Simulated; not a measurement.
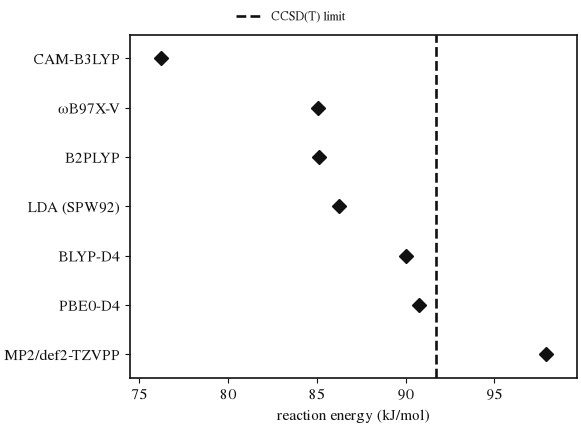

Electronic reaction energy of AlH₃S₃ ([SH][Al]([SH])[SH]) + H₂ ([H][H]) → AlH₃S₂ ([SH][AlH][SH]) + H₂S (S) (SMILES in brackets) at several levels (functionals in def2-TZVPP unless a basis is named), isolated molecules at PBE0-D4 triple-zeta geometries, minima by their frequencies, no zero-point or thermal terms. The line is frozen-core CCSD(T) at the basis limit (MP2 extrapolated from triple and quadruple zeta, plus CCSD(T) less MP2 in a smaller set). B2PLYP holds a correlation term that converges slowly with the basis, so part of the distance to the limit is basis error. No dispersion term is added to CAM-B3LYP and B2PLYP. The distance of MP2/def2-TZVPP to the limit includes basis error. The limit lies 4.2 kJ/mol from CCSD(T)/def2-TZVPP, so the line itself is uncertain by a part of that.

**Which level comes closest to the line (CCSD(T) limit), and which misses most?**

Closest PBE0-D4 (90.8 kJ/mol), against 91.7 kJ/mol; farthest CAM-B3LYP (76.2 kJ/mol).

**Give the values.**

| level | kJ/mol | less CCSD(T) limit |
| --- | --- | --- |
| CAM-B3LYP | 76.2 | −15.5 |
| ωB97X-V | 85.1 | −6.6 |
| B2PLYP | 85.1 | −6.6 |
| LDA (SPW92) | 86.2 | −5.5 |
| BLYP-D4 | 90.0 | −1.7 |
| PBE0-D4 | 90.8 | −0.9 |
| MP2/def2-TZVPP | 97.9 | 6.2 |
| CCSD(T) limit | 91.7 | 0.0 |
